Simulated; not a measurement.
## Electronic structure of Te₂MoCl (slab) in real space

```cif
data_structure
_symmetry_space_group_name_H-M 'P 1'
_symmetry_Int_Tables_number 1
_cell_length_a 3.5046
_cell_length_b 3.5046
_cell_length_c 20.6332
_cell_angle_alpha 90.000
_cell_angle_beta 90.000
_cell_angle_gamma 120.000
_cell_volume 219.47
loop_
_atom_site_label
_atom_site_type_symbol
_atom_site_fract_x
_atom_site_fract_y
_atom_site_fract_z
_atom_site_occupancy
Mo1 Mo 0.00000 0.00000 0.28191 1
Te1 Te 0.33333 0.66667 0.36995 1
Te2 Te 0.33333 0.66667 0.19386 1
Cl1 Cl 0.33333 0.66667 0.57108 1
```

A point of a scan over the structure, not its minimum; PAW files of the earlier set (soft_1); spin-polarised.

The calculation used an electronic-structure code, DFT PBE+D3(BJ), scalar-relativistic, plane waves, PAW.

The density is the valence pseudo-density of a PAW calculation; it isn't the true density close to the nuclei.

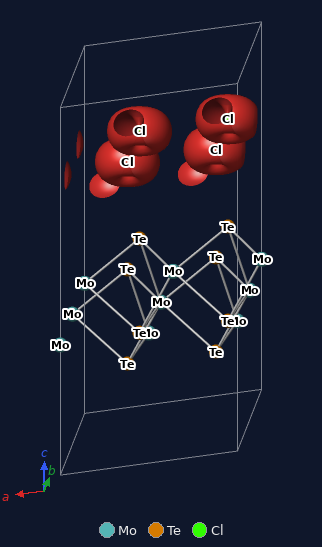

Figure 1. Isosurface of the magnetisation density (up minus down) at +0.05 e/Å³ (red), seen at an oblique angle. Sticks mark near contacts.

Q: Which atoms carry the moments, and with what signs?

A: The spin density sits on Cl: +0.9 μB in one cell of 4 atoms: a single local moment. The cell of the calculation (4 atoms) carries 0.9 μB of net spin moment.

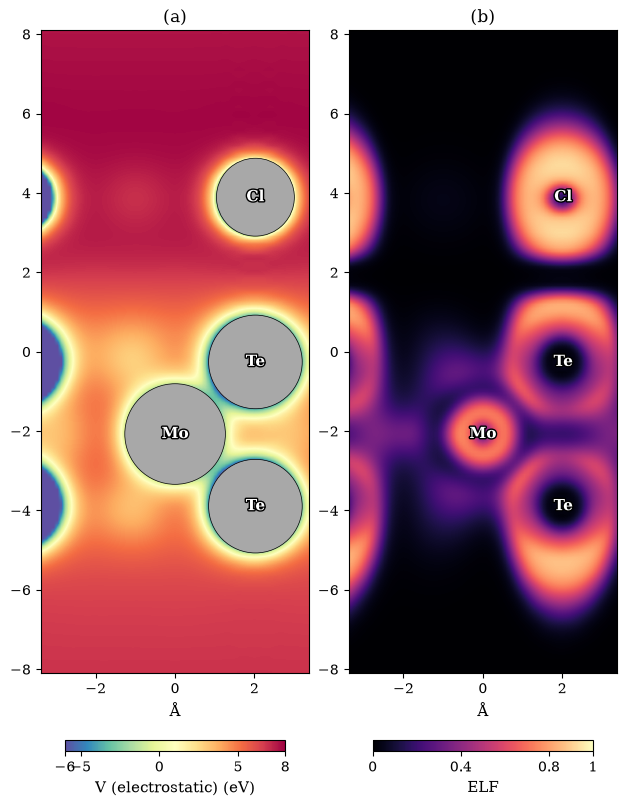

Figure 2. (a) electrostatic potential (local pseudopotential plus Hartree) felt by an electron; (b) ELF on the (110) plane of the calculation cell, a cut from vacuum to vacuum. Grey discs cover the atomic cores in the potential map.

Q: Describe what can be read from this map.

A:
- The plane passes through Mo, Te and Cl nuclei.
- Te–Mo (2.72 Å): the ELF is about 0.55 at the midpoint.
- The features right at Mo lie inside the PAW spheres, where the map follows smoothed inner orbitals and isn't to be read closely.

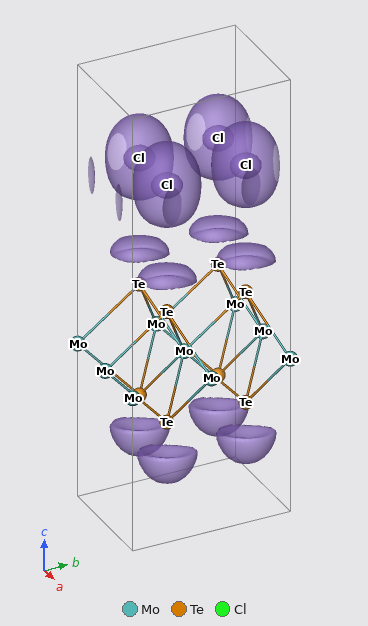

Figure 3. Isosurface of the ELF at 0.75 (purple), seen slightly off an axis. Only the valence region is drawn (cores and ρ < 0.01 e/Å³ removed). Sticks mark near contacts.

Q: Describe the localisation domains.

A: At this value the surface marks out two lobes on Te, pointing away from the bonds (non-bonding electrons) and one region wrapped around Cl (its valence shell), counted in one cell of 4 atoms. Counts are for one cell; the picture repeats the cell along the surface. Profiles from the grid: Cl–Cl (3.50 Å): the ELF is about 0.05 at the midpoint; no localised pair shows between them.

Q: Metal or insulator at this level of theory?

A: It is metallic or semimetallic at this level of theory: no gap opens.

Run time: the PBE+D3(BJ) single point behind this (4 atoms in its input) took 15 s of wall time on 2 threads of Intel Xeon Platinum 8259CL (Skylake/Cascade Lake), with a peak memory of 0.58 GiB. Command: `dft run input.yaml --threads 2 --pin off --max-ram 6144MiB --backend cpu --events-out ev --progress --plain --runs-dir out`. The host was shared with other jobs. The program was a development build.
